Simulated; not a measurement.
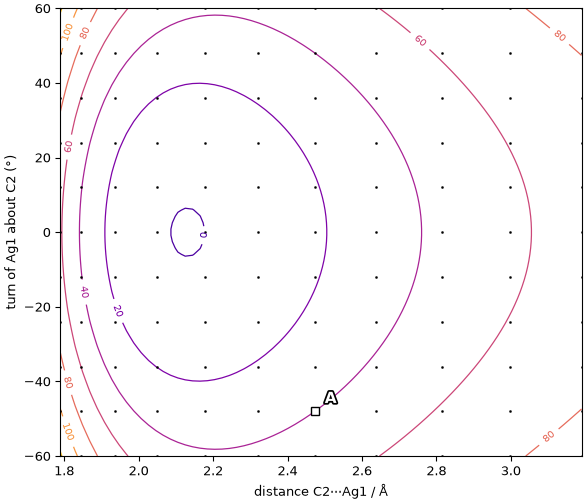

CAgO, charge +1. 
- The turn is about an axis along (−0.20, −0.98, −0.00) in the frame of the relaxed pair, normal to the line between the partners.
- First axis: distance C2···Ag1. Second axis: turn of Ag1 about C2.
- Grid: 11 × 11 points; 66 points were computed and 55 follow by symmetry.
- All energies are given in kJ/mol relative to the lowest grid point.
- Theory: RKS r2SCAN0-D4/def2-TZVPD.

The picture shows contour lines labelled in kJ/mol, dots at the grid points, the point A. Between grid points the surface is interpolated.

> Which way does the force act at A, and how strong is it?

A, at distance C2···Ag1 = 2.474 Å, turn of Ag1 about C2 = −48°, is not a stationary point. The computed force is 60 kJ/mol for each Å towards smaller values of distance C2···Ag1 and 0.84 kJ/mol for each degree towards larger values of turn of Ag1 about C2.

Cost: the run behind this (3 atoms in its input) took 5.2 min on one thread of Arm Neoverse V2. Command: `dft run input.yaml --threads 1 --pin off --max-ram 2560MiB --backend cpu --events-out ev --progress --plain --runs-dir out`. The host was shared, so the time is rough. The program was a development build.
